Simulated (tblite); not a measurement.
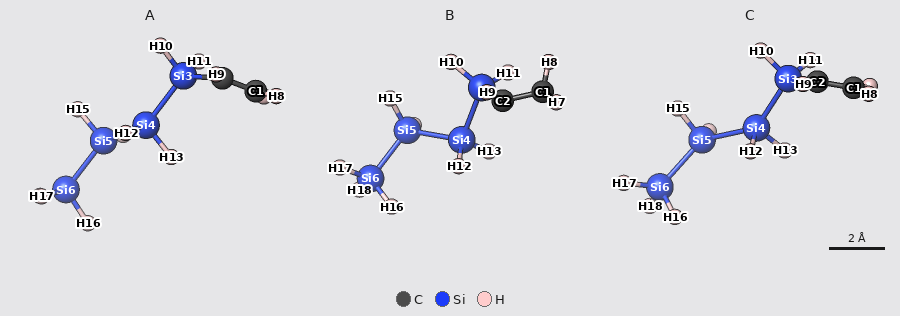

3 geometries from one relaxation of C₂H₁₂Si₄ (charge −1, multiplicity 2), in shuffled order. Style: ball-and-stick. Shown from a free direction.

Method: tblite 0.8.0, GFN2-xTB geometry optimisation, gas phase. 

Order the frames from highest to lowest energy.

B, C, A. They are steps 0, 89, 217, at +55.4 kcal/mol, +1.89 kcal/mol relative to the last. The largest move after the best rigid fit is that of an H atom, 1.93 Å. Largest moves by element: H 1.93 Å, C 1.10 Å, Si 1.07 Å. Some distances before and after: C–C 1.509 → 1.346 Å, Si–Si 2.239 → 2.343 Å, Si–Si 2.261 → 2.341 Å, Si–Si 2.252 → 2.318 Å. Bond angles that change, for instance: Si–Si–Si 109.4° → 138.3°, Si–Si–Si 111.1° → 137.1°, Si–Si–H 105.8° → 131.2°. Among other motions, groups turn about Si–Si by about 55°, Si–Si by about 55°. After 217 geometry steps the energy has fallen by 55.4 kcal/mol.

Cost: the GFN2-xTB geometry optimisation behind this (18 atoms in its input) took 2.4 s (wall time) on one thread of Arm Neoverse V1, with a peak memory of 0.18 GiB. The host was shared with other jobs.
